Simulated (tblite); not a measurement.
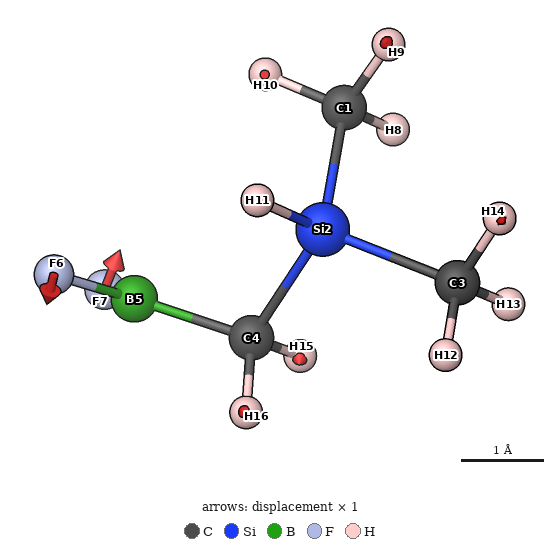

This is a relaxation of C3H9BF2Si. The starting structure is drawn; red arrows show the displacements, at their true length. The two geometries are superimposed by the best rigid fit.

Style: ball-and-stick. Shown at a tilt.

Computed with GFN2-xTB geometry optimisation, gas phase (tblite 0.8.0). 

Atoms of which element are displaced furthest, and by how much?

Answer. Fluorine: up to 0.59 Å, against 0.18 Å for hydrogen.

What happened in the run?

Answer. After 70 geometry steps the energy has fallen by 0.766 eV. The largest move after the best rigid fit is that of F7, 0.59 Å. By element the largest moves are F 0.59 Å, H 0.18 Å, C 0.08 Å, Si 0.04 Å, B 0.02 Å. Among the contacts that change: B5–F6 1.455 → 1.325 Å, B5–F7 1.441 → 1.325 Å, Si2–C4 1.873 → 1.931 Å, C1–Si2 1.868 → 1.900 Å. Among the angles between lasting bonds that change: F6–B5–F7 119.5° → 113.0°, C4–B5–F6 119.5° → 123.4°, Si2–C1–H9 108.9° → 111.6°. Among other motions, groups turn about C4–B5 by about 30°. The run took 0.68 s on 1 thread of Arm Neoverse N1, on a shared host.
